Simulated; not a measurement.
**Run report: AlNH₅Cl, geometry relaxation**

- system: AlNH₅Cl
- method: RKS PBE0-D4/def2-SVP

The input holds or restrains some coordinates. It belongs to a series of runs on one base structure; here: pulled along the bonds that form and break, towards end B. Figures and captions count atoms from 1; the log counts them from 0 in places.

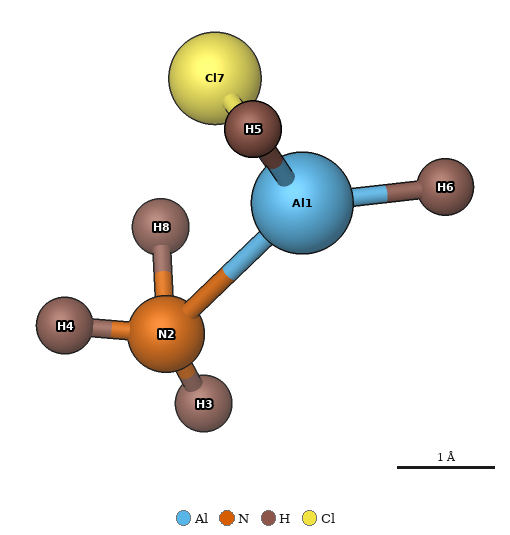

The input geometry (ball-and-stick view, seen at a tilt; atoms are numbered from 1 in the order of the input). Sticks mark near contacts. Bond lengths as drawn: Al–Cl 2.53 Å, Al–H 1.56 Å, Al–N 2.27 Å and H–N 1.06 to 1.32 Å.

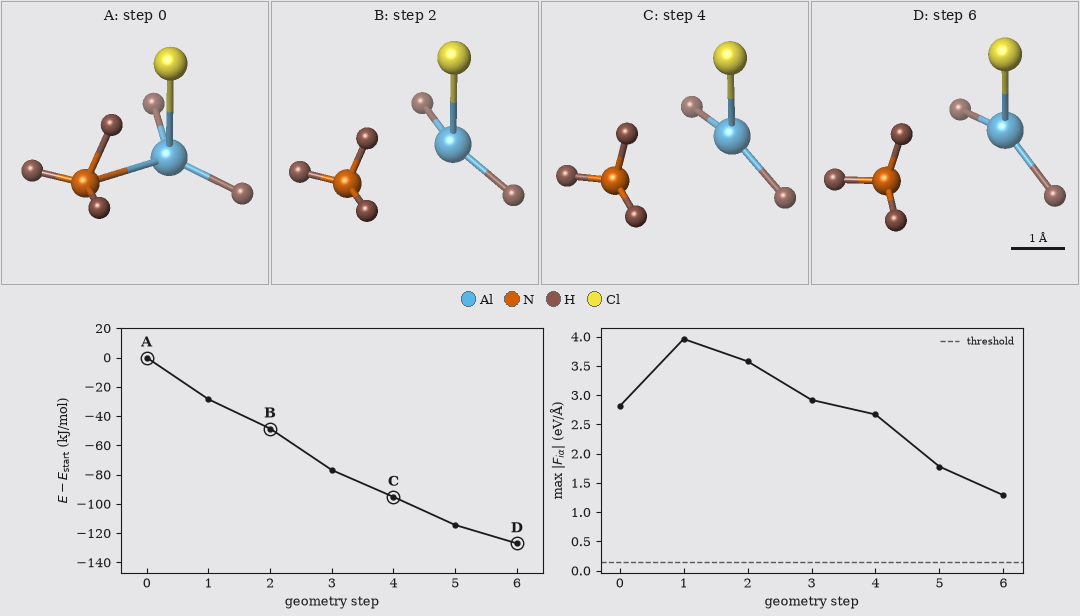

Frames of the restrained relaxation (ball-and-stick view, seen at a tilt) above the curves, on which the letters mark them (the first geometry is step 0 here and step 1 in the log).

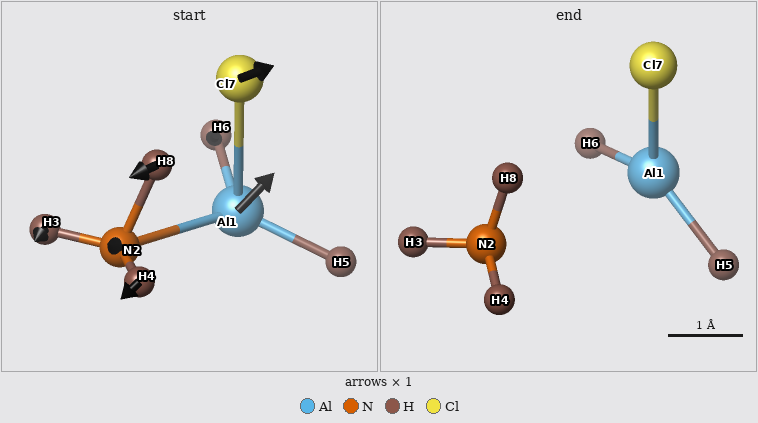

Before (left) and after (right) the restrained relaxation, at one scale (ball-and-stick view, seen at a tilt). The black arrows give the displacements, at true length. Over 6 geometry steps the energy falls by 126.9 kJ/mol. The largest force component goes from 2.8 to 1.3 eV/Å. Al1 moves most after the best rigid fit: 0.73 Å. Largest moves by element: Al 0.73 Å, Cl 0.55 Å, H 0.45 Å, N 0.29 Å. Among the contacts that change: Al1–N2 2.270 → 3.088 Å, Al1–Cl7 2.530 → 2.202 Å, N2–H8 1.317 → 1.036 Å, N2–H3 1.060 → 1.014 Å. Among the angles that change: H6–Al1–Cl7 92.8° → 115.9°, H4–N2–H8 87.6° → 108.8°, H5–Al1–Cl7 105.4° → 115.9°. (Atoms are counted from 1 in the order of the input.)

The input and output of the run follow.

**Input file**
```yaml
crystal:
  periodic: [false, false, false]
  atoms:
    - { symbol: Al, position_ang: [0.0, 0.0, 0.0] }
    - { symbol: "N", position_ang: [0.0, 0.0, 2.27] }
    - { symbol: H, position_ang: [-0.877, -0.2713, 2.8] }
    - { symbol: H, position_ang: [0.877, 0.2713, 2.8] }
    - { symbol: H, position_ang: [1.351, 0.0, -0.78] }
    - { symbol: H, position_ang: [-1.351, 0.0, -0.78] }
    - { symbol: Cl, position_ang: [-0.3164, 2.38, 0.7978] }
    - { symbol: H, position_ang: [-0.1701, 1.2795, 2.0062] }
basis:
  gaussian: { orbitals: def2-SVP }
hamiltonian:
  xc: pbe0
  dispersion: d4
relax:
  f_tol: 0.15
  max_steps: 25
  restrain:
    - { distance: [0, 6], at: 2.23, k: 30.0 }
    - { distance: [7, 1], at: 1.06, k: 30.0 }
    - { distance: [0, 1], at: 3.12, k: 30.0 }
    - { distance: [7, 6], at: 2.57, k: 30.0 }
```

Run as:
```bash
dft run input.yaml --threads 1 --pin off --max-ram 2048MiB --backend cpu --events-out ev --progress --plain --runs-dir out
```

**Output**
```
The last accepted step is kept in [file] (removed where the run ends without a failure and the disk answers)
Engine: dft, x86_64-unknown-linux-gnu
Functional definition: PBE0
  parameter a = 0.25
  parameter kappa = 0.804
  parameter beta = 0.06672455060314922
  exchange = (1 - a)*pbe_x(kappa = kappa, mu = beta*pi^2/3) + a*exact_x
  correlation = pbe_c(beta = beta)
780 factors; integrals over basis functions are off by at most 3.5e-4 eV
mean field evaluation 1: about -20671.1845 eV, gradient 4.4e1 eV
mean field evaluation 2: about -20665.0708 eV, gradient 6.6e1 eV
mean field evaluation 4: about -20675.1778 eV, gradient 2.0e0 eV
mean field evaluation 8: about -20675.1989 eV, gradient 5.7e-2 eV
mean field -20675.19891875 eV, -759.7995461108 hartree, gradient 5.6e-5 eV, S^2 0.000000; 0 other end points of the search recorded, 0 dependent functions left out
the calculation of the forces begins
reference -20675.19894680 eV, -759.7995471417 hartree; 21, 21 occupied and 54, 54 virtual orbitals, 780 factors
relax step   1: F+E_penalty+E_count = -20675.31390058 eV  Δ(F+E_penalty+E_count) = +0.000e0 eV  max|allowed force component| = 2.812e0 eV/Å  E_restraint = 26.12864612 eV  max|allowed force component, restraints' pulls added| = 2.873e1 eV/Å  Δτ_max = 0.0000 Å  (24 SCF iters, accepted)
  distance Al 0 - Cl 6 = 2.5300 Å
  distance H 7 - N 1 = 1.3174 Å
  distance Al 0 - N 1 = 2.2700 Å
  distance H 7 - Cl 6 = 1.6410 Å
these checks for a lower state are left out or cut short: starts, cluster_reference, orbital_swaps, neighbouring_geometries, increment
780 factors; integrals over basis functions are off by at most 5.2e-4 eV
mean field evaluation 16: about -20674.7650 eV, gradient 1.3e1 eV
mean field -20675.49732901 eV, -759.8105124858 hartree, gradient 1.4e-5 eV, S^2 0.000000; 0 other end points of the search recorded, 0 dependent functions left out
the calculation of the forces begins
reference -20675.49735725 eV, -759.8105135235 hartree; 21, 21 occupied and 54, 54 virtual orbitals, 780 factors
relax step   2: F+E_penalty+E_count = -20675.60890753 eV  Δ(F+E_penalty+E_count) = -2.950e-1 eV  max|allowed force component| = 3.960e0 eV/Å  E_restraint = 11.02134523 eV  max|allowed force component, restraints' pulls added| = 1.668e1 eV/Å  Δτ_max = 0.1950 Å  (28 SCF iters, accepted)
  distance Al 0 - Cl 6 = 2.4564 Å
  distance H 7 - N 1 = 1.1520 Å
  distance Al 0 - N 1 = 2.5432 Å
  distance H 7 - Cl 6 = 1.9850 Å
these checks for a lower state are left out or cut short: starts, cluster_reference, orbital_swaps, neighbouring_geometries, increment
780 factors; integrals over basis functions are off by at most 6.1e-4 eV
mean field -20675.70781298 eV, -759.8182476287 hartree, gradient 1.0e-5 eV, S^2 0.000000; 0 other end points of the search recorded, 0 dependent functions left out
the calculation of the forces begins
reference -20675.70784173 eV, -759.8182486854 hartree; 21, 21 occupied and 54, 54 virtual orbitals, 780 factors
relax step   3: F+E_penalty+E_count = -20675.81656862 eV  Δ(F+E_penalty+E_count) = -2.077e-1 eV  max|allowed force component| = 3.578e0 eV/Å  E_restraint = 2.77813732 eV  max|allowed force component, restraints' pulls added| = 7.512e0 eV/Å  Δτ_max = 0.1949 Å  (28 SCF iters, accepted)
  distance Al 0 - Cl 6 = 2.3346 Å
  distance H 7 - N 1 = 1.0046 Å
  distance Al 0 - N 1 = 2.7949 Å
  distance H 7 - Cl 6 = 2.3140 Å
these checks for a lower state are left out or cut short: starts, cluster_reference, orbital_swaps, neighbouring_geometries, increment
780 factors; integrals over basis functions are off by at most 6.7e-4 eV
mean field evaluation 32: about -20676.0056 eV, gradient 1.3e-1 eV
mean field -20676.00574557 eV, -759.8291964497 hartree, gradient 9.1e-6 eV, S^2 0.000000; 0 other end points of the search recorded, 0 dependent functions left out
the calculation of the forces begins
reference -20676.00577476 eV, -759.8291975222 hartree; 21, 21 occupied and 54, 54 virtual orbitals, 780 factors
relax step   4: F+E_penalty+E_count = -20676.11019867 eV  Δ(F+E_penalty+E_count) = -2.936e-1 eV  max|allowed force component| = 2.919e0 eV/Å  E_restraint = 0.21204187 eV  max|allowed force component, restraints' pulls added| = 1.804e0 eV/Å  Δτ_max = 0.1948 Å  (28 SCF iters, accepted)
  distance Al 0 - Cl 6 = 2.2238 Å
  distance H 7 - N 1 = 1.0385 Å
  distance Al 0 - N 1 = 3.0173 Å
  distance H 7 - Cl 6 = 2.5145 Å
these checks for a lower state are left out or cut short: starts, cluster_reference, orbital_swaps, neighbouring_geometries, increment
781 factors; integrals over basis functions are off by at most 6.8e-4 eV
mean field -20676.19558902 eV, -759.8361730679 hartree, gradient 8.5e-6 eV, S^2 0.000000; 0 other end points of the search recorded, 0 dependent functions left out
the calculation of the forces begins
reference -20676.19561850 eV, -759.8361741512 hartree; 21, 21 occupied and 54, 54 virtual orbitals, 781 factors
relax step   5: F+E_penalty+E_count = -20676.30046699 eV  Δ(F+E_penalty+E_count) = -1.903e-1 eV  max|allowed force component| = 2.670e0 eV/Å  E_restraint = 0.09462350 eV  max|allowed force component, restraints' pulls added| = 1.994e0 eV/Å  Δτ_max = 0.2000 Å  (27 SCF iters, accepted)
  distance Al 0 - Cl 6 = 2.2180 Å
  distance H 7 - N 1 = 1.0439 Å
  distance Al 0 - N 1 = 3.0464 Å
  distance H 7 - Cl 6 = 2.5479 Å
these checks for a lower state are left out or cut short: starts, cluster_reference, orbital_swaps, neighbouring_geometries, increment
781 factors; integrals over basis functions are off by at most 6.8e-4 eV
mean field -20676.39736116 eV, -759.8435880571 hartree, gradient 9.2e-6 eV, S^2 0.000000; 0 other end points of the search recorded, 0 dependent functions left out
the calculation of the forces begins
reference -20676.39739082 eV, -759.8435891471 hartree; 21, 21 occupied and 54, 54 virtual orbitals, 781 factors
relax step   6: F+E_penalty+E_count = -20676.49934295 eV  Δ(F+E_penalty+E_count) = -1.989e-1 eV  max|allowed force component| = 1.780e0 eV/Å  E_restraint = 0.03815065 eV  max|allowed force component, restraints' pulls added| = 1.542e0 eV/Å  Δτ_max = 0.1917 Å  (27 SCF iters, accepted)
  distance Al 0 - Cl 6 = 2.2153 Å
  distance H 7 - N 1 = 1.0632 Å
  distance Al 0 - N 1 = 3.0763 Å
  distance H 7 - Cl 6 = 2.5902 Å
these checks for a lower state are left out or cut short: starts, cluster_reference, orbital_swaps, neighbouring_geometries, increment
781 factors; integrals over basis functions are off by at most 7.2e-4 eV
mean field -20676.52704857 eV, -759.8483539814 hartree, gradient 8.0e-6 eV, S^2 0.000000; 0 other end points of the search recorded, 0 dependent functions left out
the calculation of the forces begins
reference -20676.52707853 eV, -759.8483550826 hartree; 21, 21 occupied and 54, 54 virtual orbitals, 781 factors
relax step   7: F+E_penalty+E_count = -20676.62948320 eV  Δ(F+E_penalty+E_count) = -1.301e-1 eV  max|allowed force component| = 1.291e0 eV/Å  E_restraint = 0.03691998 eV  max|allowed force component, restraints' pulls added| = 1.265e-1 eV/Å  Δτ_max = 0.1349 Å  (27 SCF iters, accepted)
  distance Al 0 - Cl 6 = 2.2019 Å
  distance H 7 - N 1 = 1.0357 Å
  distance Al 0 - N 1 = 3.0876 Å
  distance H 7 - Cl 6 = 2.5752 Å
781 factors; integrals over basis functions are off by at most 7.2e-4 eV
mean field evaluation 64: about -20676.5124 eV, gradient 3.5e-1 eV
mean field -20676.52704857 eV, -759.8483539814 hartree, gradient 8.0e-6 eV, S^2 0.000000; 1 other end points of the search recorded, 0 dependent functions left out
the calculation of the forces begins
reference -20676.52707853 eV, -759.8483550826 hartree; 21, 21 occupied and 54, 54 virtual orbitals, 781 factors
Total energy: -20676.62951317 eV, -759.8521194860 hartree
Atom 0 at    -0.065257     0.498883    -0.529649 Å, force    -0.001228     0.567600     1.290790 eV/Å
Atom 1 at    -0.028914     0.102498     2.532143 Å, force    -0.148610     0.718812    -1.163271 eV/Å
Atom 2 at    -0.770755    -0.341360     3.062471 Å, force    -0.033793     0.034572     0.103209 eV/Å
Atom 3 at     0.857457    -0.017427     3.008428 Å, force     0.071364    -0.020752     0.123350 eV/Å
Atom 4 at     1.405043    -0.008541    -0.810239 Å, force    -0.045190     0.026121    -0.104499 eV/Å
Atom 5 at    -1.426170    -0.227645    -0.863339 Å, force     0.015063     0.014527    -0.088694 eV/Å
Atom 6 at    -0.238435     2.537685     0.283733 Å, force     0.049315    -0.652227    -0.463008 eV/Å
Atom 7 at    -0.219469     1.115407     2.430453 Å, force     0.093080    -0.688654     0.302122 eV/Å
Dipole moment:     0.022395    -0.300896     0.388069 e Å
```

**Trajectory as extended XYZ (Å, eV, eV/Å), 7 frames, from step=1 to step=7**
```
8
Properties=species:S:1:pos:R:3:forces:R:3 step=1 energy=-20675.31390
Al    0.0000    0.0000    0.0000   -0.2085   2.1929   1.9327
N     0.0000    0.0000    2.2700   -0.2871   2.8117  -1.2770
H    -0.8770   -0.2713    2.8000    1.8698   0.2202  -0.2816
H     0.8770    0.2713    2.8000   -1.3888  -1.4783  -0.1989
H     1.3510    0.0000   -0.7800    0.4574  -0.4301   0.2204
H    -1.3510    0.0000   -0.7800   -0.4268  -0.7226   0.1498
Cl   -0.3164    2.3800    0.7978    0.2364  -0.0595  -0.6337
H    -0.1701    1.2795    2.0062   -0.2524  -2.5342   0.0883
8
Properties=species:S:1:pos:R:3:forces:R:3 step=2 energy=-20675.60891
Al   -0.0104    0.1062   -0.1384   -0.0983   2.8057   2.1942
N    -0.0039    0.0257    2.4034   -0.3575   3.8882  -3.9604
H    -0.8751   -0.2745    2.8252    0.6032  -0.2501   1.0515
H     0.8828    0.2601    2.8273    0.1453  -1.3734   1.3140
H     1.3651   -0.0043   -0.7849    0.8663  -0.5153  -0.0506
H    -1.3677   -0.0082   -0.7874   -1.0546  -0.8729  -0.2595
Cl   -0.3186    2.4185    0.6312    0.3572  -1.0043  -0.5908
H    -0.1586    1.1359    2.1376   -0.4616  -2.6779   0.3017
8
Properties=species:S:1:pos:R:3:forces:R:3 step=3 energy=-20675.81657
Al   -0.0200    0.2403   -0.2796   -0.0049   2.7501   1.9370
N    -0.0068    0.0551    2.5091    0.0068   1.1723  -3.5783
H    -0.8759   -0.2858    2.8587    0.1348  -0.7753   1.4720
H     0.9020    0.2349    2.8675    0.8262  -1.5190   1.7613
H     1.3857   -0.0150   -0.7892    0.8882  -0.5162  -0.1292
H    -1.3948   -0.0273   -0.7973   -1.2156  -0.9607  -0.3849
Cl   -0.3135    2.4353    0.4594    0.3838  -1.1470  -0.4596
H    -0.1632    1.0219    2.2854   -1.0193   0.9958  -0.6183
8
Properties=species:S:1:pos:R:3:forces:R:3 step=4 energy=-20676.11020
Al   -0.0275    0.3817   -0.4133   -0.1067   1.5833   1.3194
N    -0.0070    0.0451    2.5850    0.3268   2.7373  -2.9191
H    -0.8747   -0.3392    2.9223    0.6110  -0.6456   1.1810
H     0.9428    0.1667    2.9374   -0.5992  -1.4334   1.0477
H     1.4159   -0.0347   -0.7947    0.3338  -0.2664  -0.0574
H    -1.4365   -0.0720   -0.8125   -0.4990  -0.6661  -0.2081
Cl   -0.2984    2.4673    0.3094    0.3082  -0.6847  -0.2843
H    -0.2010    1.0446    2.3805   -0.3749  -0.6245  -0.0791
8
Properties=species:S:1:pos:R:3:forces:R:3 step=5 energy=-20676.30047
Al   -0.0283    0.4008   -0.4592   -0.1713   1.3802   1.4579
N    -0.0329    0.1202    2.5743   -0.2520   2.6704  -2.2472
H    -0.8492   -0.3567    2.9230    0.6334  -0.6515   0.8547
H     0.9364    0.1125    2.8626   -0.2493  -1.1842   0.8463
H     1.4112   -0.0573   -0.8381    0.2608  -0.1680  -0.0453
H    -1.4165   -0.1500   -0.8598   -0.3348  -0.4327  -0.1606
Cl   -0.2625    2.4479    0.3618    0.2198  -0.5872  -0.5336
H    -0.2446    1.1421    2.5496   -0.1065  -1.0271  -0.1724
8
Properties=species:S:1:pos:R:3:forces:R:3 step=6 energy=-20676.49934
Al   -0.0618    0.4868   -0.4569   -0.0473   0.6574   0.9729
N    -0.0574    0.1478    2.6007   -0.4223   1.1414  -1.5031
H    -0.7559   -0.4457    3.0647    0.6064   0.5443  -0.0673
H     0.9177    0.0253    2.8956   -0.7379   0.1437   0.1474
H     1.3743   -0.0458   -0.8442    0.0335   0.0262   0.0650
H    -1.4051   -0.2408   -0.8909    0.0291   0.1344   0.1181
Cl   -0.1545    2.5704    0.2899   -0.0248  -0.8675  -0.4080
H    -0.3438    1.1614    2.4551    0.5632  -1.7798   0.6750
8
Properties=species:S:1:pos:R:3:forces:R:3 step=7 energy=-20676.62948
Al   -0.0653    0.4989   -0.5296   -0.0012   0.5676   1.2908
N    -0.0289    0.1025    2.5321   -0.1486   0.7188  -1.1633
H    -0.7708   -0.3414    3.0625   -0.0338   0.0346   0.1032
H     0.8575   -0.0174    3.0084    0.0714  -0.0208   0.1234
H     1.4050   -0.0085   -0.8102   -0.0452   0.0261  -0.1045
H    -1.4262   -0.2276   -0.8633    0.0151   0.0145  -0.0887
Cl   -0.2384    2.5377    0.2837    0.0493  -0.6522  -0.4630
H    -0.2195    1.1154    2.4305    0.0931  -0.6887   0.3021
```

**Key numbers**

- outcome: converged under the restraints of the input
- total energy: −20676.6295 eV
- mean-field energy: −20676.5271 eV
- largest force (length of the vector) at the end, held atoms and coordinates included: 1.410 eV/Å
- hardware: 1 thread of Intel Xeon (Sapphire Rapids), 32 GiB of memory available, shared host
- wall time: 14 s
- peak memory: 0.18 GiB
